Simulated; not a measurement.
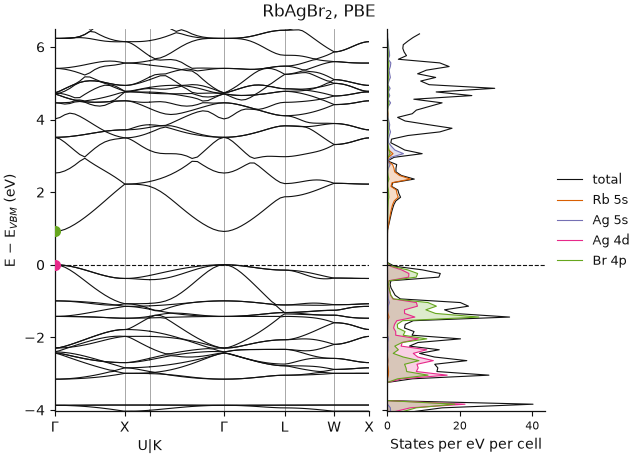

Band structure and density of states of RbAgBr2, space group Fd-3m, 8 atoms in the cell. Method: DFT PBE, scalar-relativistic, plane waves, PAW, no spin polarisation, 4×4×4 k mesh, 420 eV cutoff. Energies are counted from the top of the valence band. The partial curves are projected on Löwdin-orthogonalised atomic shells; they sum to less than the total at higher energies, where shells without a projector contribute.

The material is gapped. The gap along this path is 0.92 eV and direct: both edges lie at Γ. Three bands meet at the valence-band top at Γ: it is triply degenerate (spin aside). The top valence band spans 0.4 eV and the lowest conduction band 1.3 eV. The direct gaps are 2.60 eV at X, 2.02 eV at L and 2.61 eV at W.

The structure is an invented one, so it need not be a known or stable phase.

Run time: the PBE single point behind this (8 atoms in its input) needed 2.4 min of wall time on one thread of Arm Neoverse V1, with a peak memory of 1.4 GiB. The host was shared, so the time is rough. The program was a development build.
